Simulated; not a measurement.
**Cd2SeS: how the settings move a single-point run**

Aim: see which settings change the result for Cd2SeS, by how much, and at what cost. The cell is built on a prototype (ordering on rocksalt) and needn't be the phase found in nature.

Method: reference: DFT, PBE, plane waves, PAW.

1 further run of the same task is left out (it didn't finish).

## (1) Starting point

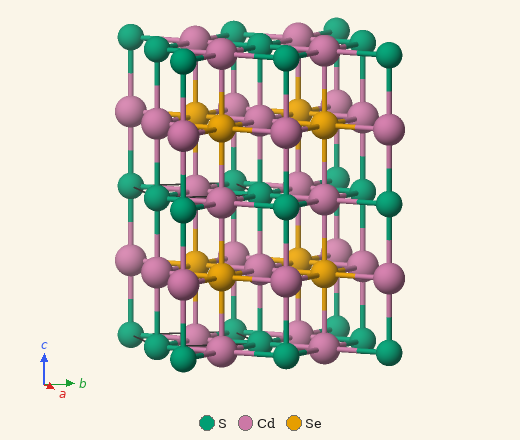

The starting structure, seen slightly off an axis (sulfur teal, cadmium pink, selenium amber). 2×2×2 cells are drawn. Atoms on the faces are drawn again on the opposite ones.

As a file:

```xyz
4
Lattice="3.9439 0.0000 0.0000 0.0000 3.9439 0.0000 0.0000 0.0000 5.5677" Properties=species:S:1:pos:R:3 pbc="T T T"
S     0.0000    0.0000    0.0000
Cd    0.0000    0.0000    2.7839
Se    1.9720    1.9720    2.7839
Cd    1.9720    1.9720    0.0000
```

## (2) Baseline

The input, input.yaml:

```yaml
crystal:
  lattice:
    - [3.9439015908, 0.0, 0.0]
    - [0.0, 3.9439015908, 0.0]
    - [0.0, 0.0, 5.5677455844]
  atoms:
    - { symbol: S, position: [0.0, 0.0, 0.0] }
    - { symbol: Cd, position: [0.0, 0.0, 0.5] }
    - { symbol: Se, position: [0.5, 0.5, 0.5] }
    - { symbol: Cd, position: [0.5, 0.5, 0.0] }
kpoints:
  mp_grid: { grid: [4, 4, 4] }
hamiltonian:
  xc: pbe
scf:
  occupations: { method: fermi_dirac, width: 0.02 }
  n_extra_bands: 5
output:
  forces: true
  stress: true
  eigenvalues: true
```

Launch:

```bash
$ dft run input.yaml --threads 4 --pin off --max-ram 3686MiB --backend cpu --events-out ev --progress --plain --runs-dir out
```

Standard output (excerpt; [...] marks lines left out):

```text
Warning: RAYON_NUM_THREADS=4 ignored (pool sized by the plan → 4); use --threads N
scf.n_extra_bands = 5 over 31 filled bands (N_el = 62.0): the run solves 36 bands
[...]
Pseudopotentials: kind: paw
Pseudopotential: S, paw, valence charge 6, recommended cutoff 420 eV (normal), S.paw
Pseudopotential: Cd, paw, valence charge 20, recommended cutoff 420 eV (normal), Cd.paw
Pseudopotential: Se, paw, valence charge 16, recommended cutoff 420 eV (normal), Se.paw
Functional definition: PBE
[...]
Crystal: 4 atoms, lattice volume = 86.603 Å³
Basis set: ecut = 420 eV, 1715 PW (Γ), exchange–correlation on 54×54×80 points (8 copies of the dense FFT grid, shifted against one another)
Bands: 36, of which v1, the nominal top of the filled ones, is band 31 counted from 1 (30 counted from 0)
Symmetry: 16 space group operations
Space group: P4/mmm (ITA 123), of the structure as read, at distance tolerance 4.4e-5 Å
k-points: 18 of 64
[...]
SCF iter   1: F=—  HF=-22881.937328 eV  |F-HF|=—  |Δ(HF+E_count)|=         —  Δρ=1.48e-3  dr2=6.16e-3  ethr=1.77e-3  ⟨swp⟩=6.3  Hψ=2396  notcnv=0
[...]
SCF iter   6: F=-22881.937057 eV  HF=-22881.937057 eV  |F-HF|=8.00e-10  |Δ(HF+E_count)|=   9.55e-8  Δρ=2.20e-6  dr2=3.70e-9  ethr=1.61e-10  ⟨swp⟩=7.0  Hψ=2685  notcnv=0
[...]
SCF converged after 6 iterations
Free energy (F): -22881.937057 eV
[...]
E sigma→0 (E₀):  -22881.935879 eV
Entropy (-TS):   -0.002355 eV (-0.589 meV/atom)
Fermi energy:    10.254600 eV
[...]
--- Forces (eV/Å), atoms counted from 1 ---
  atom   1  S     -0.00000000     0.00000000     0.00000000
  atom   2  Cd     0.00000000     0.00000000     0.00000000
  atom   3  Se     0.00000000    -0.00000000    -0.00000000
  atom   4  Cd     0.00000000    -0.00000000    -0.00000000
[...]
--- Stress (GPa, compression-positive) ---
        1.962474       0.000000      -0.000000
        0.000000       1.962474       0.000000
       -0.000000       0.000000       1.526629
  P = ⅓ Tr σ = 1.8172 GPa (18.172 kbar)
--- Band table (eV; the first three rows and the last of 18) ---
[...]
```

It took 2.2 s on 4 threads of an x86-64 CPU, shared host; peak memory 0.43 GiB.

## (3) Changed: dispersion d4

Changes to input.yaml since step 2:

```diff
@@ -14,2 +14,3 @@
   xc: pbe
+  dispersion: d4
 scf:
```

Launch:

```bash
$ dft run input.yaml --threads 4 --pin off --max-ram 3686MiB --backend cpu --events-out ev --progress --plain --runs-dir out
```

Standard output (excerpt; [...] marks lines left out):

```text
Warning: RAYON_NUM_THREADS=4 ignored (pool sized by the plan → 4); use --threads N
scf.n_extra_bands = 5 over 31 filled bands (N_el = 62.0): the run solves 36 bands
[...]
[... 5 set-up lines as earlier in the session ...]
[...]
Crystal: 4 atoms, lattice volume = 86.603 Å³
Basis set: ecut = 420 eV, 1715 PW (Γ), exchange–correlation on 54×54×80 points (8 copies of the dense FFT grid, shifted against one another)
Bands: 36, of which v1, the nominal top of the filled ones, is band 31 counted from 1 (30 counted from 0)
[... 2 set-up lines as earlier in the session ...]
k-points: 18 of 64
[...]
SCF iter   1: F=—  HF=-22883.518841 eV  |F-HF|=—  |Δ(HF+E_count)|=         —  Δρ=1.48e-3  dr2=6.16e-3  ethr=1.77e-3  ⟨swp⟩=6.3  Hψ=2396  notcnv=0
[...]
SCF iter   6: F=-22883.518570 eV  HF=-22883.518570 eV  |F-HF|=7.97e-10  |Δ(HF+E_count)|=   9.55e-8  Δρ=2.20e-6  dr2=3.70e-9  ethr=1.61e-10  ⟨swp⟩=7.0  Hψ=2685  notcnv=0
[...]
SCF converged after 6 iterations
Free energy (F): -22883.518570 eV
[...]
E sigma→0 (E₀):  -22883.517393 eV
Entropy (-TS):   -0.002355 eV (-0.589 meV/atom)
Fermi energy:    10.254600 eV
[...]
--- Forces (eV/Å), atoms counted from 1 ---
  atom   1  S     -0.00000000     0.00000000     0.00000000
  atom   2  Cd     0.00000000     0.00000000     0.00000000
  atom   3  Se     0.00000000    -0.00000000    -0.00000000
  atom   4  Cd    -0.00000000    -0.00000000    -0.00000000
[...]
--- Stress (GPa, compression-positive) ---
       -0.848390       0.000000      -0.000000
        0.000000      -0.848390       0.000000
       -0.000000       0.000000      -1.293971
  P = ⅓ Tr σ = -0.9969 GPa (-9.969 kbar)
--- Band table (eV; the first three rows and the last of 18) ---
[...]
```

It took 2.4 s on 4 threads of an x86-64 CPU, shared host; peak memory 0.44 GiB.

The energy moves by -395.4 meV/atom, nearly all of it the dispersion term itself (-395.4 meV/atom); that offset belongs to the model and is no gain or loss of stability; the pressure goes from 1.8 to -1.0 GPa.

## (4) Variant: pseudopotentials.kind nc

Changes to input.yaml since step 2:

```diff
@@ -14,2 +14,3 @@
   xc: pbe
+  pseudopotentials: { kind: nc }
 scf:
```

Launch:

```bash
$ dft run input.yaml --threads 4 --pin off --max-ram 3686MiB --backend cpu --events-out ev --progress --plain --runs-dir out
```

Standard output (excerpt; [...] marks lines left out):

```text
Warning: RAYON_NUM_THREADS=4 ignored (pool sized by the plan → 4); use --threads N
scf.n_extra_bands = 5 over 31 filled bands (N_el = 62.0): the run solves 36 bands
[...]
Pseudopotentials: kind: nc
Pseudopotential: S, nc, valence charge 6, recommended cutoff 770 eV (normal), S.nc.paw (PseudoDojo's, or run here from an input of PseudoDojo's: the run reads no file of this project's for it)
Pseudopotential: Cd, nc, valence charge 20, recommended cutoff 1071 eV (normal), Cd.nc.paw
Pseudopotential: Se, nc, valence charge 16, recommended cutoff 1170.089609 eV (normal), Se.nc.paw
[... 1 set-up line as earlier in the session ...]
[...]
Crystal: 4 atoms, lattice volume = 86.603 Å³
Basis set: ecut = 1170.089609 eV, 7783 PW (Γ), exchange–correlation on 90×90×128 points (8 copies of the dense FFT grid, shifted against one another)
Bands: 36, of which v1, the nominal top of the filled ones, is band 31 counted from 1 (30 counted from 0)
[...]
k-points: 18 of 64
[...]
SCF iter   1: F=—  HF=-13136.032249 eV  |F-HF|=—  |Δ(HF+E_count)|=         —  Δρ=6.24e-2  dr2=4.31e0  ethr=3.10e-3  ⟨swp⟩=8.6  Hψ=3007  notcnv=0
[...]
SCF iter   9: F=-13134.724394 eV  HF=-13134.724394 eV  |F-HF|=5.96e-9  |Δ(HF+E_count)|=   3.21e-8  Δρ=3.27e-6  dr2=1.20e-8  ethr=1.61e-10  ⟨swp⟩=12.8  Hψ=3391  notcnv=0
[...]
SCF converged after 9 iterations
Free energy (F): -13134.724394 eV
[...]
E sigma→0 (E₀):  -13134.723216 eV
Entropy (-TS):   -0.002356 eV (-0.589 meV/atom)
Fermi energy:    10.496307 eV
[...]
--- Forces (eV/Å), atoms counted from 1 ---
  atom   1  S     -0.00000000     0.00000000     0.00000000
  atom   2  Cd     0.00000000     0.00000000     0.00000000
  atom   3  Se     0.00000000    -0.00000000    -0.00000000
  atom   4  Cd     0.00000000    -0.00000000    -0.00000000
[...]
--- Stress (GPa, compression-positive) ---
        1.926308       0.000000      -0.000000
        0.000000       1.926308       0.000000
       -0.000000       0.000000       1.492649
  P = ⅓ Tr σ = 1.7818 GPa (17.818 kbar)
--- Band table (eV; the first three rows and the last of 18) ---
[...]
```

Wall time 6.9 s (4 threads of an x86-64 CPU, shared host); peak memory 0.7 GiB.

Total energies don't compare across a change of potentials; pressure, gap, moments and forces, where computed, barely move. The two sets of potentials agree on what can be compared. Cost: 9 SCF cycles against 6, 6.9 s against 2.2 s.

## (5) Changed: preconditioner kerker

Changes to input.yaml since step 2:

```diff
@@ -17,2 +17,3 @@
   n_extra_bands: 5
+  mixing: { preconditioner: kerker }
 output:
```

Launch:

```bash
$ dft run input.yaml --threads 4 --pin off --max-ram 3686MiB --backend cpu --events-out ev --progress --plain --runs-dir out
```

Standard output (excerpt; [...] marks lines left out):

```text
Warning: RAYON_NUM_THREADS=4 ignored (pool sized by the plan → 4); use --threads N
scf.n_extra_bands = 5 over 31 filled bands (N_el = 62.0): the run solves 36 bands
[...]
[... 5 set-up lines as earlier in the session ...]
[...]
Crystal: 4 atoms, lattice volume = 86.603 Å³
Basis set: ecut = 420 eV, 1715 PW (Γ), exchange–correlation on 54×54×80 points (8 copies of the dense FFT grid, shifted against one another)
Bands: 36, of which v1, the nominal top of the filled ones, is band 31 counted from 1 (30 counted from 0)
[... 2 set-up lines as earlier in the session ...]
k-points: 18 of 64
[...]
SCF iter   1: F=—  HF=-22881.937328 eV  |F-HF|=—  |Δ(HF+E_count)|=         —  Δρ=1.48e-3  dr2=6.16e-3  ethr=1.77e-3  ⟨swp⟩=6.3  Hψ=2396  notcnv=0
[...]
SCF iter   7: F=-22881.937057 eV  HF=-22881.937057 eV  |F-HF|=1.48e-9  |Δ(HF+E_count)|=   2.24e-7  Δρ=7.08e-6  dr2=3.86e-8  ethr=1.61e-10  ⟨swp⟩=7.1  Hψ=2753  notcnv=0
[...]
SCF converged after 7 iterations
Free energy (F): -22881.937057 eV
[...]
E sigma→0 (E₀):  -22881.935879 eV
Entropy (-TS):   -0.002355 eV (-0.589 meV/atom)
Fermi energy:    10.254569 eV
[...]
--- Forces (eV/Å), atoms counted from 1 ---
  atom   1  S     -0.00000000    -0.00000000     0.00000000
  atom   2  Cd     0.00000000    -0.00000000     0.00000000
  atom   3  Se     0.00000000    -0.00000000    -0.00000000
  atom   4  Cd     0.00000000    -0.00000000    -0.00000000
[...]
--- Stress (GPa, compression-positive) ---
        1.962464       0.000000      -0.000000
        0.000000       1.962464       0.000000
       -0.000000       0.000000       1.526560
  P = ⅓ Tr σ = 1.8172 GPa (18.172 kbar)
--- Band table (eV; the first three rows and the last of 18) ---
[...]
```

Run time: 2.2 s. Hardware: 4 threads of an x86-64 CPU, shared host; peak memory 0.43 GiB.

With the changed mixing the energy agrees within 0.5 meV/atom. Cost: 7 SCF cycles against 6.

## (6) Changed: xc_grid 3

Changes to input.yaml since step 2:

```diff
@@ -21 +21,3 @@
   eigenvalues: true
+basis:
+  xc_grid: 3
```

Launch:

```bash
$ dft run input.yaml --threads 4 --pin off --max-ram 3686MiB --backend cpu --events-out ev --progress --plain --runs-dir out
```

Standard output (excerpt; [...] marks lines left out):

```text
Warning: RAYON_NUM_THREADS=4 ignored (pool sized by the plan → 4); use --threads N
scf.n_extra_bands = 5 over 31 filled bands (N_el = 62.0): the run solves 36 bands
[...]
[... 5 set-up lines as earlier in the session ...]
[...]
Crystal: 4 atoms, lattice volume = 86.603 Å³
Basis set: ecut = 420 eV, 1715 PW (Γ), exchange–correlation on 81×81×120 points (27 copies of the dense FFT grid, shifted against one another)
Bands: 36, of which v1, the nominal top of the filled ones, is band 31 counted from 1 (30 counted from 0)
[... 2 set-up lines as earlier in the session ...]
k-points: 18 of 64
[...]
SCF iter   1: F=—  HF=-22881.937486 eV  |F-HF|=—  |Δ(HF+E_count)|=         —  Δρ=1.48e-3  dr2=6.16e-3  ethr=1.77e-3  ⟨swp⟩=6.3  Hψ=2396  notcnv=0
[...]
SCF iter   6: F=-22881.937061 eV  HF=-22881.937061 eV  |F-HF|=7.79e-10  |Δ(HF+E_count)|=   9.73e-8  Δρ=2.18e-6  dr2=3.66e-9  ethr=1.61e-10  ⟨swp⟩=7.0  Hψ=2686  notcnv=0
[...]
SCF converged after 6 iterations
Free energy (F): -22881.937061 eV
[...]
E sigma→0 (E₀):  -22881.935884 eV
Entropy (-TS):   -0.002355 eV (-0.589 meV/atom)
Fermi energy:    10.254601 eV
[...]
--- Forces (eV/Å), atoms counted from 1 ---
  atom   1  S     -0.00000000     0.00000000     0.00000000
  atom   2  Cd     0.00000000     0.00000000     0.00000000
  atom   3  Se     0.00000000    -0.00000000    -0.00000000
  atom   4  Cd    -0.00000000    -0.00000000    -0.00000000
[...]
--- Stress (GPa, compression-positive) ---
        1.962478       0.000000      -0.000000
        0.000000       1.962478       0.000000
       -0.000000       0.000000       1.526634
  P = ⅓ Tr σ = 1.8172 GPa (18.172 kbar)
--- Band table (eV; the first three rows and the last of 18) ---
[...]
```

Wall time 2.4 s (4 threads of an x86-64 CPU, shared host); peak memory 0.46 GiB.

Changing the numerical grids leaves the energy as it was (0.0 meV/atom).

## (7) Changing settings: occupations.method methfessel_paxton, occupations.width 0.05

Changes to input.yaml since step 2:

```diff
@@ -15,3 +15,3 @@
 scf:
-  occupations: { method: fermi_dirac, width: 0.02 }
+  occupations: { method: methfessel_paxton, width: 0.05 }
   n_extra_bands: 5
```

Launch:

```bash
$ dft run input.yaml --threads 4 --pin off --max-ram 3686MiB --backend cpu --events-out ev --progress --plain --runs-dir out
```

Standard output (excerpt; [...] marks lines left out):

```text
Warning: RAYON_NUM_THREADS=4 ignored (pool sized by the plan → 4); use --threads N
scf.n_extra_bands = 5 over 31 filled bands (N_el = 62.0): the run solves 36 bands
[...]
[... 5 set-up lines as earlier in the session ...]
[...]
Crystal: 4 atoms, lattice volume = 86.603 Å³
Basis set: ecut = 420 eV, 1715 PW (Γ), exchange–correlation on 54×54×80 points (8 copies of the dense FFT grid, shifted against one another)
Bands: 36, of which v1, the nominal top of the filled ones, is band 31 counted from 1 (30 counted from 0)
[... 2 set-up lines as earlier in the session ...]
[...]
SCF converged after 6 iterations
Stability not checked: this state was not tested for a lower state beside it, because cold or Methfessel-Paxton smearing, or corrected tetrahedra, fill the levels in a way that the test cannot read (fill_not_monotonic; see scf.lower_state_search)
Free energy (F): -22881.935773 eV
[...]
E sigma→0 (E₀):  -22881.935702 eV
Entropy (-TS):   -0.000286 eV (-0.072 meV/atom)
Fermi energy:    10.247945 eV
[...]
--- Forces (eV/Å), atoms counted from 1 ---
  atom   1  S     -0.00000000     0.00000000     0.00000000
  atom   2  Cd     0.00000000     0.00000000     0.00000000
  atom   3  Se     0.00000000    -0.00000000    -0.00000000
  atom   4  Cd    -0.00000000    -0.00000000    -0.00000000
[...]
--- Stress (GPa, compression-positive) ---
        1.968378       0.000000      -0.000000
        0.000000       1.968378       0.000000
       -0.000000       0.000000       1.502926
  P = ⅓ Tr σ = 1.8132 GPa (18.132 kbar)
--- Band table (eV; the first three rows and the last of 18) ---
[...]
```

Run time: 2.2 s. Hardware: 4 threads of an x86-64 CPU, shared host; peak memory 0.44 GiB.

Changing the smearing leaves the energy as it was (0.0 meV/atom).

## (8) Variant: occupations.method cold, occupations.width 0.001

Changes to input.yaml since step 2:

```diff
@@ -15,3 +15,3 @@
 scf:
-  occupations: { method: fermi_dirac, width: 0.02 }
+  occupations: { method: cold, width: 0.001 }
   n_extra_bands: 5
```

Launch:

```bash
$ dft run input.yaml --threads 4 --pin off --max-ram 3686MiB --backend cpu --events-out ev --progress --plain --runs-dir out
```

Standard output (excerpt; [...] marks lines left out):

```text
Warning: RAYON_NUM_THREADS=4 ignored (pool sized by the plan → 4); use --threads N
scf.n_extra_bands = 5 over 31 filled bands (N_el = 62.0): the run solves 36 bands
[...]
[... 5 set-up lines as earlier in the session ...]
[...]
Crystal: 4 atoms, lattice volume = 86.603 Å³
Basis set: ecut = 420 eV, 1715 PW (Γ), exchange–correlation on 54×54×80 points (8 copies of the dense FFT grid, shifted against one another)
Bands: 36, of which v1, the nominal top of the filled ones, is band 31 counted from 1 (30 counted from 0)
[... 2 set-up lines as earlier in the session ...]
[...]
SCF converged after 18 iterations
Stability not checked: this state was not tested for a lower state beside it, because cold or Methfessel-Paxton smearing, or corrected tetrahedra, fill the levels in a way that the test cannot read (fill_not_monotonic; see scf.lower_state_search)
Free energy (F): -22881.935455 eV
[...]
E sigma→0 (E₀):  -22881.935451 eV
Entropy (-TS):   -0.000011 eV (-0.003 meV/atom)
Fermi energy:    10.233591 eV
[...]
--- Forces (eV/Å), atoms counted from 1 ---
  atom   1  S     -0.00000000    -0.00000000     0.00000000
  atom   2  Cd     0.00000000    -0.00000000     0.00000000
  atom   3  Se     0.00000000     0.00000000     0.00000000
  atom   4  Cd    -0.00000000     0.00000000     0.00000000
[...]
--- Stress (GPa, compression-positive) ---
        1.991237       0.000000      -0.000000
        0.000000       1.991237       0.000000
       -0.000000       0.000000       1.454973
  P = ⅓ Tr σ = 1.8125 GPa (18.125 kbar)
--- Band table (eV; the first three rows and the last of 18) ---
[...]
```

Run time: 3.9 s. Hardware: 4 threads of an x86-64 CPU, shared host; peak memory 0.44 GiB.

Changing the smearing hardly moves the energy: +0.1 meV/atom. Cost: 18 SCF cycles against 6, 3.9 s against 2.2 s.

## (9) All runs together

```csv
run,ending,energy change,pressure (GPa),gap (eV),force (eV/Å),cycles,time
reference,converged,0,1.8,0.00,0.00,6,2.2 s
1: dispersion d4,converged,-395.4 meV/atom (offset of the dispersion model),-1.0,0.00,0.00,6,2.4 s
2: pseudopotentials.kind nc,converged,not comparable,1.8,0.00,0.00,9,6.9 s
3: preconditioner kerker,converged,0.0 meV/atom,1.8,0.00,0.00,7,2.2 s
4: xc_grid 3,converged,0.0 meV/atom,1.8,0.00,0.00,6,2.4 s
"5: occupations.method methfessel_paxton, occupations.width 0.05",converged,0.0 meV/atom (σ→0),1.8,0.00,0.00,6,2.2 s
"6: occupations.method cold, occupations.width 0.001",converged,+0.1 meV/atom (σ→0),1.8,0.00,0.00,18,3.9 s
```

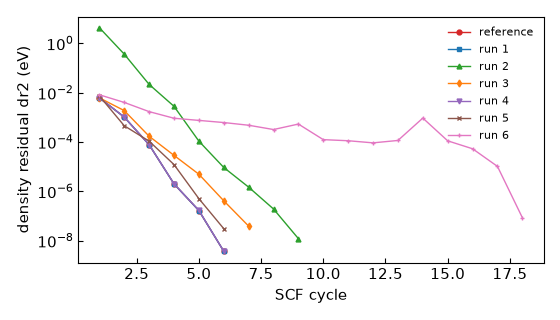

Residual by cycle in the longest SCF loop of each run; runs are numbered as in the table.

The pressure spans -1.0 to 1.8 GPa over the reference and the converged variants. Semilocal functionals close small gaps, so the missing gap need not be the real solid's. Of the variants the dearest is «pseudopotentials.kind nc» (6.9 s), the cheapest «preconditioner kerker» (2.2 s), on a shared host.
